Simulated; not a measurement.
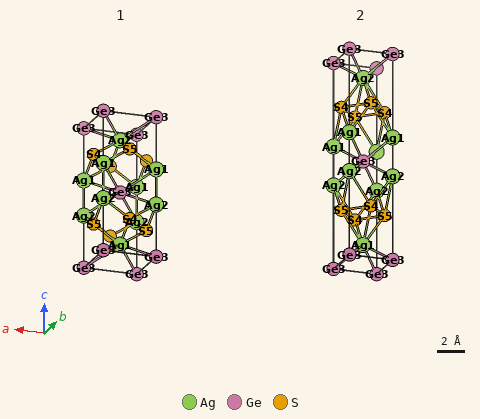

Two geometries of a crystal of Ag$_{2}$GeS$_{2}$ (built on the ThCr2Si2 type) (coarse preliminary run), drawn at one scale. One is the start of a relaxation, the other its converged end. The picture is a ball-and-stick view of the conventional cell (2 times the calculation's cell), seen from a free direction. Lengths and directions refer to the drawn axes.

Method: DFT PBE, scalar-relativistic, plane waves, PAW. Set-up: plane-wave cutoff 420 eV; k-point mesh 6 × 6 × 6; occupations gaussian; smearing width 0.1 eV; no spin polarisation; cell and atoms relaxed; force threshold 0.04 eV/Å; at most 70 steps.

Question: Which of the two is the end point?

Answer: Structure 2 is the relaxed one. Case: ThCr2Si2 type (I4/mmm, No. 139). The largest moves relative to the cell, 0.52 Å, are those of Ag1 and Ag2. Ag1 goes along −c. Ge and S stay in place. The drawn cell changes as follows: a = b 4.196 → 3.428 Å (−18.3 %), c 11.010 → 16.257 Å (+47.7 %); the volume changes by −1.4 %. Among the contacts that change: Ag1–S4 2.503 → 3.057 Å, S4–S5 2.967 → 2.424 Å, Ag1–Ge3 3.275 → 2.868 Å, Ag1–Ag2 2.774 → 3.065 Å. Bond angles that change, for instance: Ag1–S5–Ag1 113.9° → 68.2°, Ag1–S5–Ag2 107.3° → 133.3°. The space group stays I4/mmm (No. 139). The energy falls by 0.641 eV per cell of the calculation in 17 accepted moves (21 points after the start). Largest force component: 1.1 eV/Å at the start, 0.024 eV/Å at the end. The pressure goes from 4.95 to 0.02 GPa. The line search rejected the trial step at point 15 of the run, counted from 0. At 3 points the geometry stayed and the basis and grid were re-selected for the new cell (energy shift of 34.9 meV per cell of the calculation at most each time). Cost: 2.4 min on 1 thread of Intel(R) Xeon(R) Platinum 8259CL CPU @ 2.50GHz (Skylake/Cascade Lake), with other jobs on the host, peak memory 0.49 GiB.
